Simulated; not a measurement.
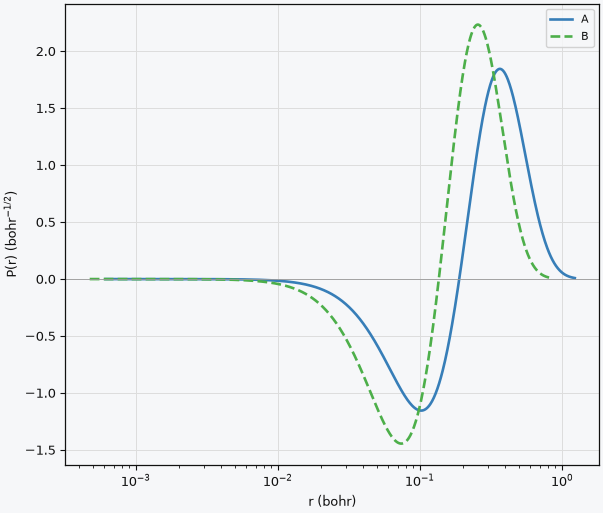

Two nuclei with the same 46 electrons, [Kr] 4d10, were computed: Pb³⁶⁺; Sg⁶⁰⁺. The calculation used the in-house radial solver at this level: Dirac Kohn-Sham, LDA (Slater exchange, Perdew-Wang correlation), spin-unpolarised, spherical densities, finite nucleus.

The plot shows P(r) = r R(r) of the 4d5/2 orbital in both runs (large components where relativistic).

### Assign A and B.

A is Pb³⁶⁺ (⟨r⟩ = 0.383 bohr, eigenvalue −1675 eV); B is Sg⁶⁰⁺ (⟨r⟩ = 0.263 bohr, eigenvalue −4053 eV). The larger nuclear charge pulls the orbital in.

Time and hardware: two timed runs behind this needed 0.06 s of wall time each, on one thread (processor not recorded).
